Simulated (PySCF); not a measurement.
**C$_{9}$H$_{13}$N (SMILES C=C(C#N)C(=C)C(C)(C)C): density, localisation and related maps**

The calculation's input:

```
{"job": {"kind": "nmr", "xc": "PBE0", "basis": "pcSseg-1"}, "charge": 0, "multiplicity": 1}
C      2.093440    -1.564762    -1.190050
C      1.568826    -0.707747    -0.310389
C      2.123287    -0.658806     0.992991
N      2.609672    -0.630522     2.031425
C      0.460328     0.213457    -0.653152
C      0.576564     0.939904    -1.758137
C     -0.729957     0.268800     0.289958
C     -1.008597    -1.129098     0.856574
C     -1.988803     0.755293    -0.435888
C     -0.411908     1.240788     1.434950
H      2.913360    -2.213024    -0.929911
H      1.702574    -1.640813    -2.190337
H     -0.182379     1.624879    -2.088576
H      1.461074     0.885687    -2.371358
H     -1.896933    -1.103885     1.483686
H     -0.180083    -1.485097     1.464530
H     -1.178637    -1.841717     0.051037
H     -1.897633     1.797758    -0.728732
H     -2.846541     0.670166     0.227551
H     -2.179768     0.154664    -1.322439
H     -0.176922     2.226764     1.039155
H     -1.271030     1.329168     2.096201
H      0.435313     0.895127     2.020989
```

Command:

```sh
OMP_NUM_THREADS=1 python probes_run.py task.json out
```

Geometry: GFN2-xTB.

The calculation used PySCF 2.14.0, PBE0/pcSseg-1, SCF density, gas phase, non-relativistic.

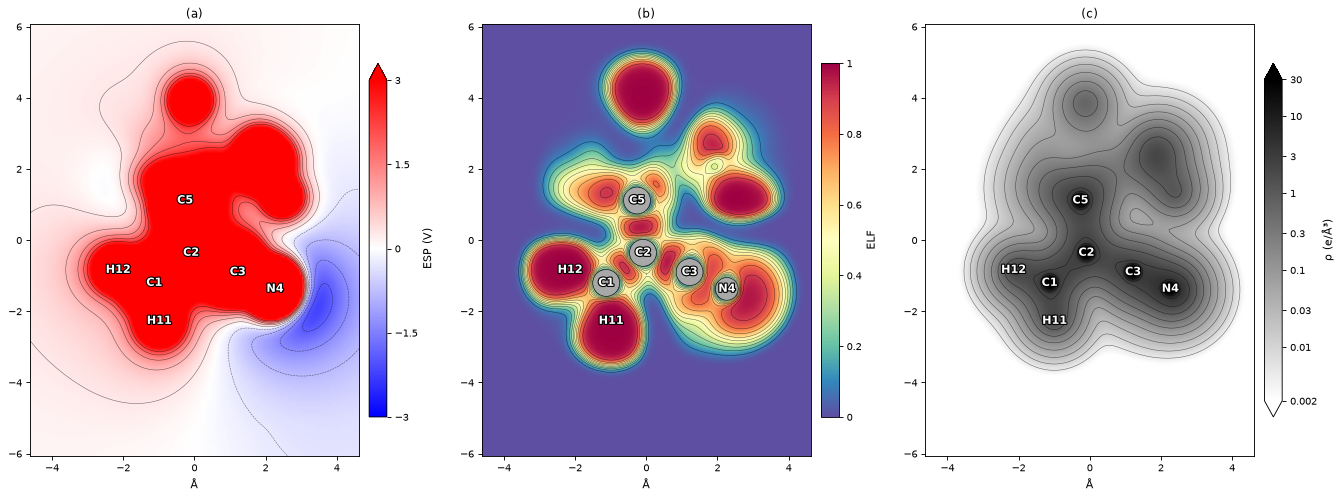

Figure 1. (a) molecular electrostatic potential; (b) ELF; (c) electron density on the plane of atoms C1, C2 and C3. Grey discs cover the atomic cores in the ELF map.

Describe what can be read from this map.

Answer. The plane passes through C, N and H nuclei.
C–N (1.15 Å): ρ at the midpoint is about 3.5 e/Å³; the ELF peaks at about 0.85 between the atoms (a short, multiple covalent bond).
C–C (1.34 Å): the density is about 2.3 e/Å³ at the midpoint; the ELF peaks at about 0.90 between the atoms: a multiple bond.
C–H (1.08 Å): ρ at the midpoint is about 2.1 e/Å³; the ELF climbs to about 1 towards the hydrogen, as it does in any bond to H: an ordinary covalent bond to hydrogen.
C–C (1.42 Å): ρ at the midpoint is about 1.9 e/Å³; the ELF peaks at about 0.95 between the atoms, as expected for a covalent bond.
C–C (1.48 Å): the density is about 1.8 e/Å³ at the midpoint; the ELF peaks at about 0.95 between the atoms, as expected for localised, covalent bonding.
The ELF also peaks beside N4, away from the bonds: lone-pair regions.
In this plane, outside the dense part of the molecule, the potential is most negative (−2.2 V) near N4.

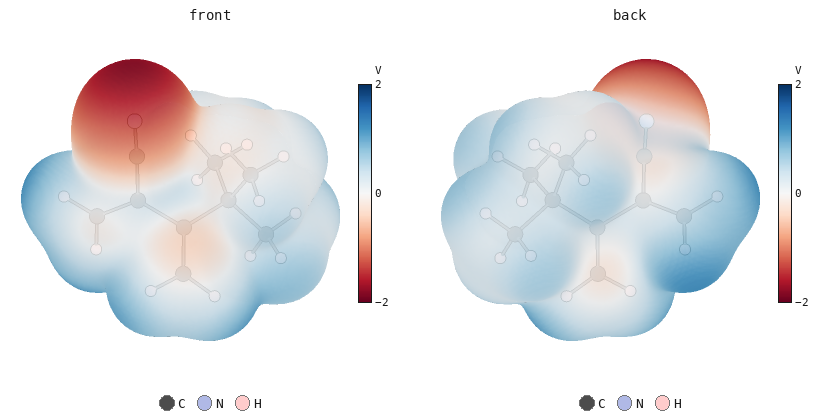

Figure 2. The molecular electrostatic potential painted on the density surface at 0.002 e/bohr³, seen from the front and from behind; red is negative and blue positive.

Which sites attract a positive test charge, and which a negative one?

Answer. A positive charge is drawn to the negative regions and a negative charge to the positive ones. The most negative region (about −1.8 V) lies over N4, the most positive (about +1.2 V) over H11 and H12. N4 is a likely acceptor of a hydrogen bond.

The PBE0/pcSseg-1 NMR shielding run behind this (23 atoms in its input) took 96 s (wall time) on one thread of Arm Neoverse V1, with a peak memory of 1.1 GiB. The host was shared with other jobs.
